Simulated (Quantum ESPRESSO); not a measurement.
# How the atoms sit in Cd₂SeS

Cd₂SeS, tetragonal, space group P4̄m2 (No. 115), with a = 4.284 Å and c = 6.058 Å. Cell and atoms were relaxed with PBE in Quantum ESPRESSO.

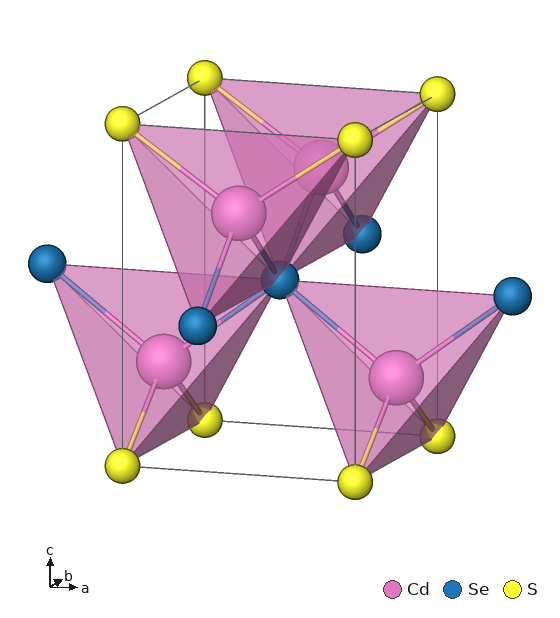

The Cd atoms sit inside the shaded polyhedra. Thin lines mark the conventional cell. Atoms beyond the cell are drawn where they complete the neighbours of those inside.

Around each Cd lie two Se and two S, at the corners of a tetrahedron, 2.58–2.67 Å away. Each Se is bound to four Cd. Each S is bound to four Cd. The bonds link all atoms into one three-dimensional net.

With 1 formula unit in a cell of 111.2 Å³ the density is 5.01 g/cm³. The structure was constructed for the calculation and doesn't come from an experiment.

The run (Quantum ESPRESSO's pw.x, cell relaxation, PBE, Cd2SeS, 4 atoms, k-mesh 6×6×4, cutoff 40 Ry) took 83 s on 4 MPI ranks of AMD EPYC 9R14 (Zen 4), shared host.

[This study's Quantum ESPRESSO runs used version 7.5.]
